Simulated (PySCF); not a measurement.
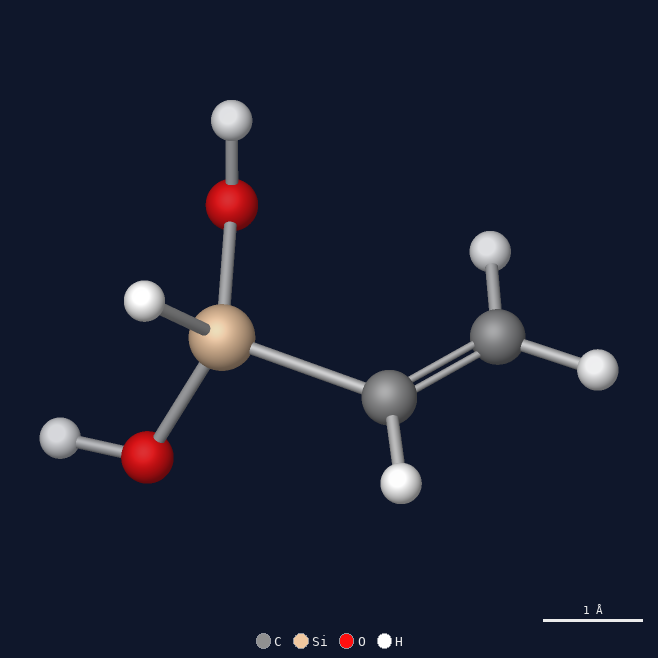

Rendered structure (ball-and-stick style). Multiple sticks mark multiple bonds (one Kekulé form).

What is the molecular formula?

Answer. C2H6O2Si, 11 atoms: 2 carbon, 6 hydrogen, 2 oxygen and 1 silicon.

Count the bonded pairs by element.

Answer. 3 C–H, 2 O–Si, 2 O–H, 1 C–C, 1 C–Si, 1 Si–H.

Describe its rings.

Answer. It has no ring.

What is the point group of this geometry?

Answer. C1.

More results for the same structure follow; atom numbers are the same in all pictures, views and colours differ. The geometry was computed by an optimisation with PBE0-D3(BJ)/def2-SVP. No frequency run is at hand to confirm it as a minimum.

Spin–spin coupling

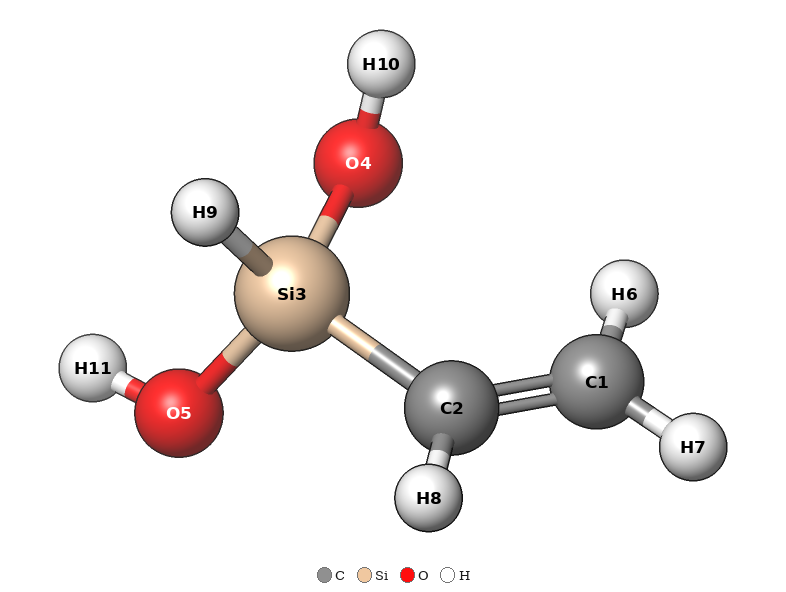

No frequency run is at hand to confirm it as a minimum. Properties computed with B3LYP/6-31G* indirect spin-spin coupling, non-relativistic, gas phase (PySCF 2.14.0). Isotopes: 13C, 1H, 17O, 29Si.

Give the spin–spin coupling constants of these pairs, with the number of bonds between them: C2/Si3, Si3/O4, Si3/H9, Si3/O5, Si3/H10, Si3/H11, Si3/H8, Si3/H6, Si3/H7.

```tsv
pair	bonds apart	J (Hz)
C2, Si3	1	−96.6
Si3, O4	1	−11.2
Si3, H9	1	−191.0
Si3, O5	1	−13.2
Si3, H10	2	−1.5
Si3, H11	2	2.5
Si3, H8	2	−10.2
Si3, H6	3	−8.3
Si3, H7	3	−15.2
```

Electronic properties

No frequency run is at hand to confirm it as a minimum. Properties computed with B3LYP/6-31G*, gas phase (PySCF 2.14.0).

Estimate the dipole moment.

Answer. 1.88 D.

Give the HOMO energy (Kohn–Sham orbital) at this level.

Answer. −7.44 eV.

What is the HOMO–LUMO gap?

Answer. 7.22 eV.

Quadrupole coupling

No frequency run is at hand to confirm it as a minimum. Electric field gradients from the ground-state density, B3LYP/6-31G* (PySCF 2.14.0), non-relativistic apart from any core potentials.

Give the largest field-gradient component, the quadrupole coupling constant and the asymmetry for 17O at O4 (Q = −25.6 mb), 17O at O5 (Q = −25.6 mb).

| atom | V_zz (a.u.) | e²qQ/h (MHz) | η |
| --- | --- | --- | --- |
| O4 | 1.407 | −8.47 | 0.53 |
| O5 | 1.385 | −8.33 | 0.54 |

Wall-clock times with 11 atoms in the input: B3LYP/6-31G* indirect spin-spin coupling, 12 s; PBE0-D3(BJ)/def2-SVP geometry optimisation, 55 s. They ran on one thread of Arm Neoverse N1. The times give a sense of scale, and aren't a controlled comparison. The hosts were shared, so the times are rough.
